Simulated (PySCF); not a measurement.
C3H9NOSi2 (SMILES O=CN[SiH]1C[SiH2]C1)

Input

```
{"job": {"kind": "uv", "xc": "B3LYP", "basis": "def2-SVPD", "nstates": 8, "ntriplets": 3}, "charge": 0, "multiplicity": 1}
O      2.819668    -0.183632     0.859703
C      2.419769    -1.174491     0.295729
N      1.306114    -1.151982    -0.439729
Si     0.533310     0.433708    -0.477148
C     -1.185950     0.202495    -1.292885
Si    -2.081366     0.505520     0.374815
C     -0.361510     0.854152     1.156422
H      2.942739    -2.145597     0.352592
H      0.988340    -1.986358    -0.902379
H      1.460267     1.364756    -1.109312
H     -1.398235     0.961216    -2.039253
H     -1.381280    -0.756218    -1.764522
H     -2.995627     1.649034     0.383334
H     -2.757965    -0.678113     0.913721
H     -0.223291     1.882780     1.474926
H     -0.092584     0.231674     2.005025
```

Run with:

```sh
OMP_NUM_THREADS=1 python probes_run.py task.json out
```

Geometry: GFN2-xTB.

The calculation used B3LYP/def2-SVPD, SCF density, gas phase (PySCF).

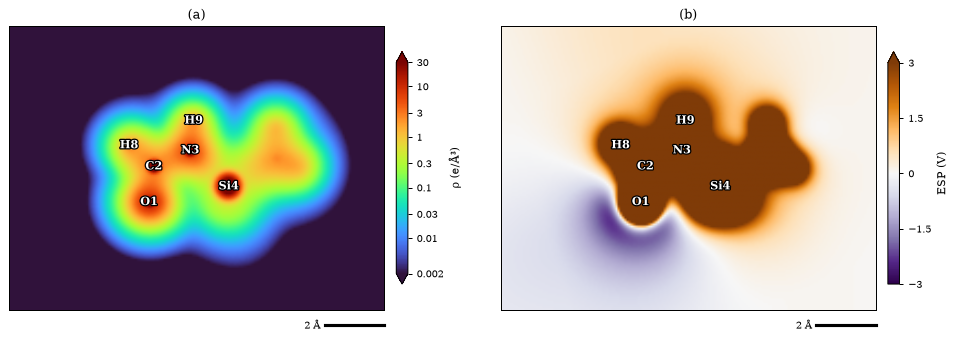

Figure 1. (a) electron density; (b) molecular electrostatic potential on the plane of atoms C2, N3 and Si4.

### Describe what can be read from this map.

- The section cuts through O, C, N, Si and H sites.
- C–O (1.21 Å): the density is about 3.3 e/Å³ at the midpoint.
- C–N (1.33 Å): ρ at the midpoint is about 2.5 e/Å³.
- Si–N (1.76 Å): the density is about 1 e/Å³ at the midpoint.
- N–H (1.01 Å): ρ at the midpoint is about 2.9 e/Å³.
- C–H (1.10 Å): the density is about 2 e/Å³ at the midpoint.
- In this plane, outside the dense part of the molecule, the potential is most negative (−2.3 V) near O1.

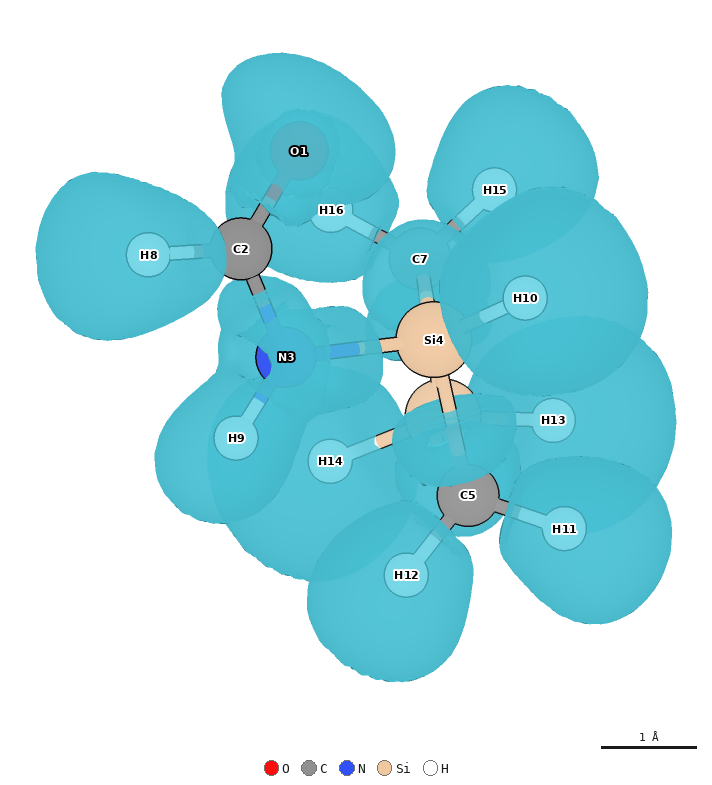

Figure 2. Isosurface of the ELF at 0.75 (cyan), seen at an oblique angle. Core shells and regions of very low density are left out.

### Describe the localisation domains.

The surface consists of eight regions around hydrogen nuclei, two regions on C in which the atom's valence shell and bonds are merged, one region on O in which the atom's valence shell and bonds are merged and one joined region spread over several atoms (H, N), in which their bonds and any lone pairs are merged. Profiles from the grid: C–O (1.21 Å): the ELF peaks at about 0.85 between the atoms: a short, multiple covalent bond. C–N (1.33 Å): the ELF peaks at about 0.90 between the atoms (localised, covalent bonding).

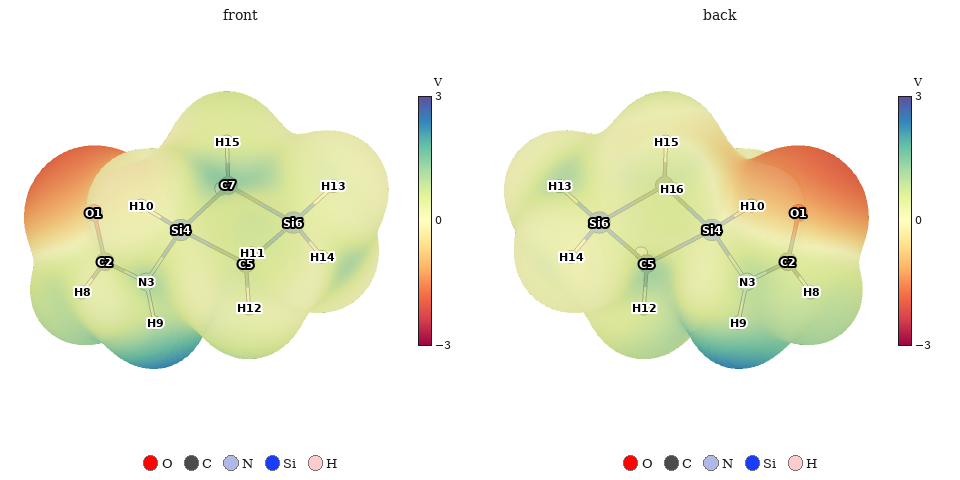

Figure 3. The molecular electrostatic potential painted on the density surface at 0.002 e/bohr³, seen from the front and from behind; red is negative and blue positive.

### Which sites attract a positive test charge, and which a negative one?

A positive charge is drawn to the negative regions and a negative charge to the positive ones. The most negative region (about −1.9 V, or −44 kcal/mol for a unit charge) lies over O1, the most positive (about +2.3 V, or +53 kcal/mol for a unit charge) over H9. O1 is a likely acceptor of a hydrogen bond.

Run time: the TDDFT B3LYP/def2-SVPD run behind this (16 atoms in its input) took 88 s of wall time on one thread of Arm Neoverse N1, with a peak memory of 0.99 GiB. The host was shared with other jobs.
